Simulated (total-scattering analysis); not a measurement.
# Who sits next to whom in liquid La₄Ti₉O₂₄?

The sample is liquid La₄Ti₉O₂₄ at 2000 K, 111 atoms in a periodic box. The method: ab initio molecular dynamics, DFT, PBE, plane waves, PAW, Langevin thermostat, no spin, fixed volume, run in the unnamed code. The density is 4.60 g/cm³, the mean pressure 5.8 GPa. All curves are averages over 2.8 ps. That is long enough for bond lengths and angles, too short for slow changes of the network. How it was made: a classical melt of Nd4Ti9O24 with the elements renamed and the cell rescaled, then run at 2800 K with the same functional and set to 2000 K at once.

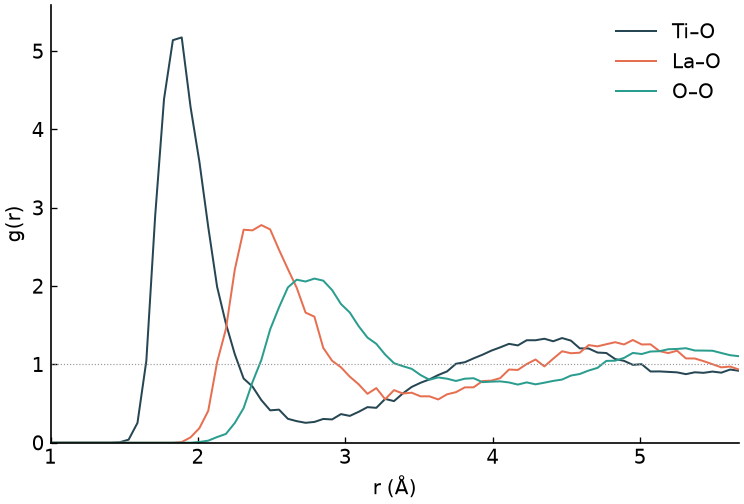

The Ti–O curve has its first peak at 1.86 Å and its first minimum at 2.74 Å. Counting up to there gives 5.44 O atoms around each Ti. Seen from O there are 2.04 Ti: the same bonds, shared out over 2.67 times as many atoms. g(r) doesn't fall to zero there (it stays at 0.27), so the count depends somewhat on where the shell is taken to end. La–Ti, La–La and Ti–Ti are left out. O–O pairs mostly aren't bonded: their first peak is the distance between second neighbours. Where g is still large at the end of a shell, the count depends much on where that end is set.

| pair a–b | first peak (Å) | end of the first shell (Å) | g there | b around a | a around b |
| --- | --- | --- | --- | --- | --- |
| Ti–O | 1.86 | 2.74 | 0.27 | 5.44 | 2.04 |
| La–O | 2.46 | 3.58 | 0.59 | 9.32 | 1.55 |
| O–O | 2.77 | 4.24 | 0.75 | 14.31 | 14.31 |

Values given without a source come from calculations.

The run (unnamed code, dynamics of 2486 steps, PBE, La4Ti9O24, 111 atoms, k-mesh 1×1×1, cutoff 420 eV) took 20 min on 1 × NVIDIA GB200 with 16 threads of Arm Neoverse V2, shared host.
